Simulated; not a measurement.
**Molecular dynamics, with input and output: GaNH$_{5}$O (part 1 of 3)**

System: GaNH$_{5}$O, multiplicity 2.
Method: UKS LDA/def2-SVP.

It belongs to a series of runs on one base structure; here: dynamics from the highest image of the converged band. Figures and captions count atoms from 1; the log counts them from 0 in places.

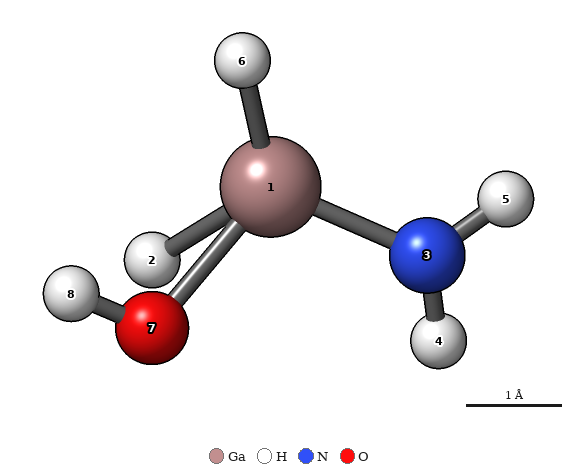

Figure 1. The starting structure (ball-and-stick view, seen at a tilt; atoms are numbered from 1 in the order of the input). Sticks mark near contacts. Bond lengths as drawn: Ga–H 1.56 to 1.78 Å, Ga–N 1.81 Å, Ga–O 1.95 Å, H–N 1.02 Å and H–O 0.98 Å.

Summary:

| quantity | value |
| --- | --- |
| outcome | finished |
| mean temperature over the second half | 522 K |
| trajectory | 200 steps, 100 fs |
| ensemble | nve |
| temperature in the input | 300.0 K |
| time step | 0.5 fs |
| potential energy (last step) | −55875.5350 eV |
| mean-field energy (last step) | −55875.5350 eV |
| ⟨S²⟩ (last step) | 0.751 |
| largest force (length of the vector) (last step) | 1.506 eV/Å |
| hardware | 2 threads of Arm Neoverse V2, 24 GiB of memory available, shared host |
| wall time | 2.9 min (CPU time 5.5 min) |
| peak memory | 0.16 GiB |

Remarks:

So short a trajectory is not equilibrated.

Input:
```yaml
crystal:
  periodic: [false, false, false]
  atoms:
    - { symbol: Ga, position_ang: [-0.019586, -0.088855, 0.275034] }
    - { symbol: H, position_ang: [0.041301, -1.396508, 1.486896] }
    - { symbol: "N", position_ang: [1.559617, 0.262033, -0.529928] }
    - { symbol: H, position_ang: [2.425296, -0.130312, -0.147015] }
    - { symbol: H, position_ang: [1.62019, 0.368648, -1.546613] }
    - { symbol: H, position_ang: [-1.384351, 0.514869, -0.188922] }
    - { symbol: O, position_ang: [0.337466, -0.197152, 2.191353] }
    - { symbol: H, position_ang: [-0.521832, -0.133822, 2.666297] }
magnetization:
  spin_polarized: true
  initial_magnetization: 1
basis:
  gaussian: { orbitals: def2-SVP }
hamiltonian:
  xc: lda
md:
  timestep: 0.5
  n_steps: 200
  ensemble: nve
  temperature: 300.0
  initial_velocities: maxwell_boltzmann
  seed: 11755
```

Launched with:
```bash
dft run input.yaml --threads 2 --pin off --max-ram 3072MiB --backend cpu --events-out ev --progress --plain --runs-dir out
```

Log:
```
Engine: dft, aarch64-unknown-linux-gnu
Functional definition: SPW92
  exchange = slater_x
  correlation = pw_c
960 factors; their error is unknown
mean field evaluation 1: about -55861.6299 eV, gradient 6.2e1 eV
mean field evaluation 2: about -55774.7619 eV, gradient 1.4e2 eV
mean field evaluation 4: about -55874.8830 eV, gradient 1.2e1 eV
mean field evaluation 8: about -55875.3705 eV, gradient 8.7e-2 eV
mean field evaluation 16: about -55875.3316 eV, gradient 3.6e-5 eV
mean field -55875.33164390 eV, -2053.3805642534 hartree, gradient 6.7e-6 eV, S^2 0.751063; 0 other end points of the search recorded, 0 dependent functions left out
the calculation of the forces begins
reference -55875.33168066 eV, -2053.3805656041 hartree; 26, 25 occupied and 59, 60 virtual orbitals, 960 factors
md step     0: t =     0.00 fs  T =   300.0 K  F+E_penalty+E_count = -55875.33164390 eV  E_kin = 0.232668 eV  conserved = -55875.09897591 eV  (29 SCF iters)
these checks for a lower state are left out or cut short: starts, cluster_reference, orbital_swaps, neighbouring_geometries, increment
960 factors; their error is unknown
mean field -55875.32435874 eV, -2053.3802965285 hartree, gradient 1.4e-5 eV, S^2 0.751027; 0 other end points of the search recorded, 0 dependent functions left out
the calculation of the forces begins
reference -55875.32439549 eV, -2053.3802978790 hartree; 26, 25 occupied and 59, 60 virtual orbitals, 960 factors
md step     1: t =     0.50 fs  T =   290.8 K  F+E_penalty+E_count = -55875.32435874 eV  E_kin = 0.225534 eV  conserved = -55875.09882516 eV  (31 SCF iters)
[... from here on the SCF iterations and repeated set-up lines of each step are left out, up to the last step ...]
md step     2: t =     1.00 fs  T =   266.7 K  F+E_penalty+E_count = -55875.30520226 eV  E_kin = 0.206872 eV  conserved = -55875.09832977 eV  (31 SCF iters)
md step     3: t =     1.50 fs  T =   237.6 K  F+E_penalty+E_count = -55875.28195130 eV  E_kin = 0.184250 eV  conserved = -55875.09770132 eV  (31 SCF iters)
md step     4: t =     2.00 fs  T =   215.3 K  F+E_penalty+E_count = -55875.26427988 eV  E_kin = 0.167006 eV  conserved = -55875.09727404 eV  (31 SCF iters)
md step     5: t =     2.50 fs  T =   208.1 K  F+E_penalty+E_count = -55875.25871944 eV  E_kin = 0.161431 eV  conserved = -55875.09728824 eV  (32 SCF iters)
md step     6: t =     3.00 fs  T =   215.8 K  F+E_penalty+E_count = -55875.26509285 eV  E_kin = 0.167388 eV  conserved = -55875.09770522 eV  (31 SCF iters)
md step     7: t =     3.50 fs  T =   230.6 K  F+E_penalty+E_count = -55875.27706027 eV  E_kin = 0.178811 eV  conserved = -55875.09824928 eV  (31 SCF iters)
md step     8: t =     4.00 fs  T =   241.9 K  F+E_penalty+E_count = -55875.28619655 eV  E_kin = 0.187571 eV  conserved = -55875.09862548 eV  (31 SCF iters)
md step     9: t =     4.50 fs  T =   242.2 K  F+E_penalty+E_count = -55875.28649194 eV  E_kin = 0.187802 eV  conserved = -55875.09868975 eV  (30 SCF iters)
md step    10: t =     5.00 fs  T =   229.8 K  F+E_penalty+E_count = -55875.27671583 eV  E_kin = 0.178255 eV  conserved = -55875.09846082 eV  (30 SCF iters)
md step    11: t =     5.50 fs  T =   209.1 K  F+E_penalty+E_count = -55875.26025574 eV  E_kin = 0.162200 eV  conserved = -55875.09805543 eV  (31 SCF iters)
md step    12: t =     6.00 fs  T =   187.9 K  F+E_penalty+E_count = -55875.24335121 eV  E_kin = 0.145725 eV  conserved = -55875.09762623 eV  (31 SCF iters)
md step    13: t =     6.50 fs  T =   174.6 K  F+E_penalty+E_count = -55875.23270246 eV  E_kin = 0.135384 eV  conserved = -55875.09731813 eV  (31 SCF iters)
md step    14: t =     7.00 fs  T =   175.2 K  F+E_penalty+E_count = -55875.23313692 eV  E_kin = 0.135898 eV  conserved = -55875.09723896 eV  (31 SCF iters)
md step    15: t =     7.50 fs  T =   191.4 K  F+E_penalty+E_count = -55875.24589242 eV  E_kin = 0.148468 eV  conserved = -55875.09742427 eV  (32 SCF iters)
md step    16: t =     8.00 fs  T =   219.5 K  F+E_penalty+E_count = -55875.26806625 eV  E_kin = 0.170246 eV  conserved = -55875.09782000 eV  (31 SCF iters)
md step    17: t =     8.50 fs  T =   251.7 K  F+E_penalty+E_count = -55875.29348891 eV  E_kin = 0.195193 eV  conserved = -55875.09829579 eV  (31 SCF iters)
md step    18: t =     9.00 fs  T =   278.7 K  F+E_penalty+E_count = -55875.31481135 eV  E_kin = 0.216132 eV  conserved = -55875.09867964 eV  (30 SCF iters)
md step    19: t =     9.50 fs  T =   293.3 K  F+E_penalty+E_count = -55875.32624230 eV  E_kin = 0.227439 eV  conserved = -55875.09880349 eV  (31 SCF iters)
md step    20: t =    10.00 fs  T =   293.5 K  F+E_penalty+E_count = -55875.32616266 eV  E_kin = 0.227594 eV  conserved = -55875.09856845 eV  (31 SCF iters)
md step    21: t =    10.50 fs  T =   284.3 K  F+E_penalty+E_count = -55875.31854727 eV  E_kin = 0.220517 eV  conserved = -55875.09803028 eV  (30 SCF iters)
md step    22: t =    11.00 fs  T =   276.6 K  F+E_penalty+E_count = -55875.31193472 eV  E_kin = 0.214494 eV  conserved = -55875.09744104 eV  (31 SCF iters)
md step    23: t =    11.50 fs  T =   281.5 K  F+E_penalty+E_count = -55875.31549724 eV  E_kin = 0.218358 eV  conserved = -55875.09713910 eV  (30 SCF iters)
md step    24: t =    12.00 fs  T =   305.1 K  F+E_penalty+E_count = -55875.33395671 eV  E_kin = 0.236643 eV  conserved = -55875.09731340 eV  (31 SCF iters)
md step    25: t =    12.50 fs  T =   344.2 K  F+E_penalty+E_count = -55875.36479343 eV  E_kin = 0.266941 eV  conserved = -55875.09785214 eV  (30 SCF iters)
md step    26: t =    13.00 fs  T =   388.7 K  F+E_penalty+E_count = -55875.39987508 eV  E_kin = 0.301429 eV  conserved = -55875.09844582 eV  (31 SCF iters)
md step    27: t =    13.50 fs  T =   427.1 K  F+E_penalty+E_count = -55875.43006903 eV  E_kin = 0.331250 eV  conserved = -55875.09881899 eV  (30 SCF iters)
md step    28: t =    14.00 fs  T =   452.1 K  F+E_penalty+E_count = -55875.44949412 eV  E_kin = 0.350631 eV  conserved = -55875.09886328 eV  (30 SCF iters)
md step    29: t =    14.50 fs  T =   462.5 K  F+E_penalty+E_count = -55875.45733894 eV  E_kin = 0.358721 eV  conserved = -55875.09861812 eV  (30 SCF iters)
md step    30: t =    15.00 fs  T =   463.1 K  F+E_penalty+E_count = -55875.45735936 eV  E_kin = 0.359160 eV  conserved = -55875.09819891 eV  (31 SCF iters)
md step    31: t =    15.50 fs  T =   462.0 K  F+E_penalty+E_count = -55875.45607447 eV  E_kin = 0.358323 eV  conserved = -55875.09775113 eV  (31 SCF iters)
md step    32: t =    16.00 fs  T =   468.0 K  F+E_penalty+E_count = -55875.46042623 eV  E_kin = 0.362998 eV  conserved = -55875.09742839 eV  (30 SCF iters)
md step    33: t =    16.50 fs  T =   487.4 K  F+E_penalty+E_count = -55875.47534540 eV  E_kin = 0.377985 eV  conserved = -55875.09736035 eV  (30 SCF iters)
md step    34: t =    17.00 fs  T =   521.1 K  F+E_penalty+E_count = -55875.50177203 eV  E_kin = 0.404170 eV  conserved = -55875.09760209 eV  (30 SCF iters)
md step    35: t =    17.50 fs  T =   564.5 K  F+E_penalty+E_count = -55875.53588801 eV  E_kin = 0.437794 eV  conserved = -55875.09809389 eV  (30 SCF iters)
md step    36: t =    18.00 fs  T =   607.9 K  F+E_penalty+E_count = -55875.57011706 eV  E_kin = 0.471449 eV  conserved = -55875.09866768 eV  (31 SCF iters)
md step    37: t =    18.50 fs  T =   640.4 K  F+E_penalty+E_count = -55875.59577081 eV  E_kin = 0.496670 eV  conserved = -55875.09910047 eV  (31 SCF iters)
md step    38: t =    19.00 fs  T =   654.1 K  F+E_penalty+E_count = -55875.60650969 eV  E_kin = 0.507316 eV  conserved = -55875.09919334 eV  (31 SCF iters)
md step    39: t =    19.50 fs  T =   647.9 K  F+E_penalty+E_count = -55875.60136244 eV  E_kin = 0.502499 eV  conserved = -55875.09886383 eV  (31 SCF iters)
md step    40: t =    20.00 fs  T =   628.8 K  F+E_penalty+E_count = -55875.58587666 eV  E_kin = 0.487657 eV  conserved = -55875.09821992 eV  (31 SCF iters)
md step    41: t =    20.50 fs  T =   609.5 K  F+E_penalty+E_count = -55875.57028935 eV  E_kin = 0.472728 eV  conserved = -55875.09756142 eV  (31 SCF iters)
md step    42: t =    21.00 fs  T =   603.0 K  F+E_penalty+E_count = -55875.56491679 eV  E_kin = 0.467698 eV  conserved = -55875.09721915 eV  (31 SCF iters)
md step    43: t =    21.50 fs  T =   616.1 K  F+E_penalty+E_count = -55875.57516143 eV  E_kin = 0.477827 eV  conserved = -55875.09733422 eV  (31 SCF iters)
md step    44: t =    22.00 fs  T =   646.7 K  F+E_penalty+E_count = -55875.59936112 eV  E_kin = 0.501584 eV  conserved = -55875.09777734 eV  (32 SCF iters)
md step    45: t =    22.50 fs  T =   686.4 K  F+E_penalty+E_count = -55875.63064065 eV  E_kin = 0.532351 eV  conserved = -55875.09828954 eV  (32 SCF iters)
md step    46: t =    23.00 fs  T =   724.8 K  F+E_penalty+E_count = -55875.66080001 eV  E_kin = 0.562126 eV  conserved = -55875.09867375 eV  (32 SCF iters)
md step    47: t =    23.50 fs  T =   753.8 K  F+E_penalty+E_count = -55875.68346224 eV  E_kin = 0.584604 eV  conserved = -55875.09885847 eV  (33 SCF iters)
md step    48: t =    24.00 fs  T =   769.2 K  F+E_penalty+E_count = -55875.69540506 eV  E_kin = 0.596562 eV  conserved = -55875.09884292 eV  (31 SCF iters)
md step    49: t =    24.50 fs  T =   771.2 K  F+E_penalty+E_count = -55875.69672813 eV  E_kin = 0.598093 eV  conserved = -55875.09863515 eV  (31 SCF iters)
md step    50: t =    25.00 fs  T =   763.9 K  F+E_penalty+E_count = -55875.69072058 eV  E_kin = 0.592470 eV  conserved = -55875.09825055 eV  (31 SCF iters)
md step    51: t =    25.50 fs  T =   755.2 K  F+E_penalty+E_count = -55875.68345541 eV  E_kin = 0.585685 eV  conserved = -55875.09777077 eV  (31 SCF iters)
md step    52: t =    26.00 fs  T =   754.3 K  F+E_penalty+E_count = -55875.68235807 eV  E_kin = 0.584976 eV  conserved = -55875.09738159 eV  (31 SCF iters)
md step    53: t =    26.50 fs  T =   768.4 K  F+E_penalty+E_count = -55875.69328465 eV  E_kin = 0.595970 eV  conserved = -55875.09731491 eV  (30 SCF iters)
md step    54: t =    27.00 fs  T =   798.6 K  F+E_penalty+E_count = -55875.71707388 eV  E_kin = 0.619387 eV  conserved = -55875.09768724 eV  (30 SCF iters)
md step    55: t =    27.50 fs  T =   837.5 K  F+E_penalty+E_count = -55875.74793656 eV  E_kin = 0.649570 eV  conserved = -55875.09836643 eV  (30 SCF iters)
md step    56: t =    28.00 fs  T =   872.3 K  F+E_penalty+E_count = -55875.77553834 eV  E_kin = 0.676523 eV  conserved = -55875.09901509 eV  (30 SCF iters)
md step    57: t =    28.50 fs  T =   890.7 K  F+E_penalty+E_count = -55875.79010120 eV  E_kin = 0.690813 eV  conserved = -55875.09928801 eV  (29 SCF iters)
md step    58: t =    29.00 fs  T =   887.8 K  F+E_penalty+E_count = -55875.78760190 eV  E_kin = 0.688565 eV  conserved = -55875.09903678 eV  (29 SCF iters)
md step    59: t =    29.50 fs  T =   868.6 K  F+E_penalty+E_count = -55875.77202229 eV  E_kin = 0.673633 eV  conserved = -55875.09838963 eV  (42 SCF iters)
md step    60: t =    30.00 fs  T =   845.4 K  F+E_penalty+E_count = -55875.75335498 eV  E_kin = 0.655667 eV  conserved = -55875.09768780 eV  (29 SCF iters)
md step    61: t =    30.50 fs  T =   831.8 K  F+E_penalty+E_count = -55875.74241014 eV  E_kin = 0.645125 eV  conserved = -55875.09728494 eV  (30 SCF iters)
md step    62: t =    31.00 fs  T =   835.7 K  F+E_penalty+E_count = -55875.74545584 eV  E_kin = 0.648123 eV  conserved = -55875.09733314 eV  (30 SCF iters)
md step    63: t =    31.50 fs  T =   856.3 K  F+E_penalty+E_count = -55875.76182689 eV  E_kin = 0.664095 eV  conserved = -55875.09773216 eV  (30 SCF iters)
md step    64: t =    32.00 fs  T =   885.9 K  F+E_penalty+E_count = -55875.78531095 eV  E_kin = 0.687051 eV  conserved = -55875.09826042 eV  (30 SCF iters)
md step    65: t =    32.50 fs  T =   913.9 K  F+E_penalty+E_count = -55875.80750195 eV  E_kin = 0.708776 eV  conserved = -55875.09872621 eV  (30 SCF iters)
md step    66: t =    33.00 fs  T =   930.8 K  F+E_penalty+E_count = -55875.82089154 eV  E_kin = 0.721879 eV  conserved = -55875.09901282 eV  (30 SCF iters)
md step    67: t =    33.50 fs  T =   930.7 K  F+E_penalty+E_count = -55875.82089485 eV  E_kin = 0.721850 eV  conserved = -55875.09904467 eV  (30 SCF iters)
md step    68: t =    34.00 fs  T =   913.4 K  F+E_penalty+E_count = -55875.80713787 eV  E_kin = 0.708363 eV  conserved = -55875.09877491 eV  (30 SCF iters)
md step    69: t =    34.50 fs  T =   884.4 K  F+E_penalty+E_count = -55875.78410884 eV  E_kin = 0.685871 eV  conserved = -55875.09823771 eV  (30 SCF iters)
md step    70: t =    35.00 fs  T =   854.6 K  F+E_penalty+E_count = -55875.76041269 eV  E_kin = 0.662791 eV  conserved = -55875.09762126 eV  (30 SCF iters)
md step    71: t =    35.50 fs  T =   836.1 K  F+E_penalty+E_count = -55875.74571162 eV  E_kin = 0.648475 eV  conserved = -55875.09723629 eV  (30 SCF iters)
md step    72: t =    36.00 fs  T =   836.3 K  F+E_penalty+E_count = -55875.74593492 eV  E_kin = 0.648594 eV  conserved = -55875.09734068 eV  (30 SCF iters)
md step    73: t =    36.50 fs  T =   853.0 K  F+E_penalty+E_count = -55875.75947258 eV  E_kin = 0.661548 eV  conserved = -55875.09792451 eV  (30 SCF iters)
md step    74: t =    37.00 fs  T =   875.1 K  F+E_penalty+E_count = -55875.77739090 eV  E_kin = 0.678703 eV  conserved = -55875.09868809 eV  (30 SCF iters)
md step    75: t =    37.50 fs  T =   888.0 K  F+E_penalty+E_count = -55875.78796247 eV  E_kin = 0.688723 eV  conserved = -55875.09923907 eV  (30 SCF iters)
md step    76: t =    38.00 fs  T =   881.1 K  F+E_penalty+E_count = -55875.78266284 eV  E_kin = 0.683346 eV  conserved = -55875.09931658 eV  (30 SCF iters)
md step    77: t =    38.50 fs  T =   852.7 K  F+E_penalty+E_count = -55875.76024644 eV  E_kin = 0.661351 eV  conserved = -55875.09889551 eV  (30 SCF iters)
md step    78: t =    39.00 fs  T =   811.0 K  F+E_penalty+E_count = -55875.72717536 eV  E_kin = 0.628998 eV  conserved = -55875.09817696 eV  (31 SCF iters)
md step    79: t =    39.50 fs  T =   769.8 K  F+E_penalty+E_count = -55875.69450458 eV  E_kin = 0.597008 eV  conserved = -55875.09749608 eV  (31 SCF iters)
md step    80: t =    40.00 fs  T =   742.1 K  F+E_penalty+E_count = -55875.67271436 eV  E_kin = 0.575557 eV  conserved = -55875.09715763 eV  (32 SCF iters)
md step    81: t =    40.50 fs  T =   734.6 K  F+E_penalty+E_count = -55875.66701755 eV  E_kin = 0.569738 eV  conserved = -55875.09727935 eV  (30 SCF iters)
md step    82: t =    41.00 fs  T =   744.9 K  F+E_penalty+E_count = -55875.67550230 eV  E_kin = 0.577745 eV  conserved = -55875.09775751 eV  (30 SCF iters)
md step    83: t =    41.50 fs  T =   763.7 K  F+E_penalty+E_count = -55875.69065168 eV  E_kin = 0.592283 eV  conserved = -55875.09836880 eV  (30 SCF iters)
md step    84: t =    42.00 fs  T =   778.7 K  F+E_penalty+E_count = -55875.70280418 eV  E_kin = 0.603916 eV  conserved = -55875.09888854 eV  (30 SCF iters)
md step    85: t =    42.50 fs  T =   779.6 K  F+E_penalty+E_count = -55875.70378272 eV  E_kin = 0.604644 eV  conserved = -55875.09913843 eV  (31 SCF iters)
md step    86: t =    43.00 fs  T =   761.8 K  F+E_penalty+E_count = -55875.68980275 eV  E_kin = 0.590797 eV  conserved = -55875.09900551 eV  (30 SCF iters)
```
